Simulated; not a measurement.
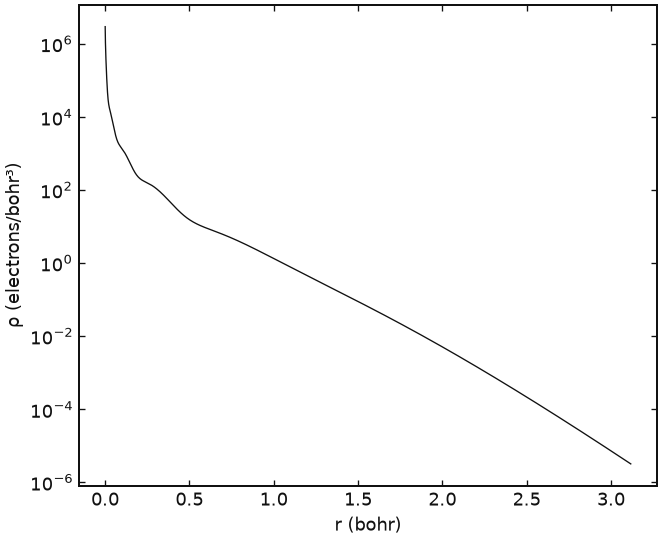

The plutonium ion Pu¹⁴⁺ in the configuration [Xe] 4f14 5d10 6s2. All numbers are computed, not measured: scalar-relativistic Kohn-Sham, LDA (Slater exchange, VWN5 correlation), spin-polarised, spherical densities, finite nucleus (the in-house radial solver).

The plot shows the electron density ρ(r) on a logarithmic scale.

What does the plot show?

The density falls from 3.0×10⁶ electrons/bohr³ at the inner end (r = 0.00053 bohr) to 0.001 at r = 2.26 bohr, a common measure of the size of an atom or ion. The highest occupied orbital, 6s (⟨r⟩ = 1.22 bohr, −255.1 eV), is also the most diffuse and sets the fall-off far out: over the last part drawn ln ρ falls by 6.8 per bohr, against 2√(−2ε) = 8.7 for the pure exponential. The steps in the slope mark the shells; the radial density has its minima at 0.017, 0.073 and 0.20 bohr.

Cost: the run behind this took 0.32 s of wall time on one thread (processor not recorded).
